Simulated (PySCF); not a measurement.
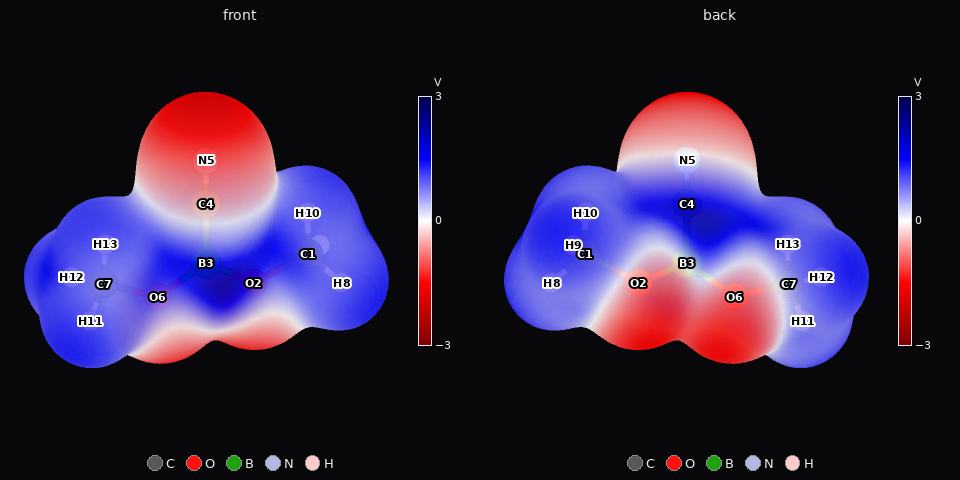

Figure. C3H6BNO2 (SMILES COB(C#N)OC). The electrostatic potential painted on the density surface at 0.004 e/bohr³, seen from the front and from behind; the colour scale runs from red (negative) to blue (positive).

Geometry: GFN2-xTB.

Theory: PBE0/pcSseg-1, SCF density, gas phase, non-relativistic in PySCF.

```
atom    x (Å)    y (Å)    z (Å)
   C  -2.4473  -0.2373   0.0428
   O  -1.1817  -0.8404   0.1511
   B  -0.0092  -0.1811   0.1299
   C   0.0626   1.3733  -0.0240
   N   0.1166   2.5136  -0.1396
   O   1.0993  -0.9341   0.2460
   C   2.4153  -0.4386   0.2505
   H  -2.9573  -0.6540  -0.8288
   H  -3.0238  -0.4771   0.9393
   H  -2.3791   0.8490  -0.0632
   H   2.9848  -0.9726  -0.5136
   H   2.8611  -0.6356   1.2287
   H   2.4543   0.6355   0.0487
```

Which sites attract a positive test charge, and which a negative one?

A positive charge is drawn to the negative regions and a negative charge to the positive ones. The most negative region (about −1.8 V, or −42 kcal/mol for a unit charge) lies over N5, the most positive (about +2.0 V, or +46 kcal/mol for a unit charge) over B3. N5 is a likely acceptor of a hydrogen bond.

How polar is the molecule by this calculation?

Its dipole moment is 1.29 D.

Cost: the PBE0/pcSseg-1 NMR shielding run behind this (13 atoms in its input) took 37 s on one thread of Arm Neoverse N1, with a peak memory of 0.7 GiB. The host was shared, so the time is rough.
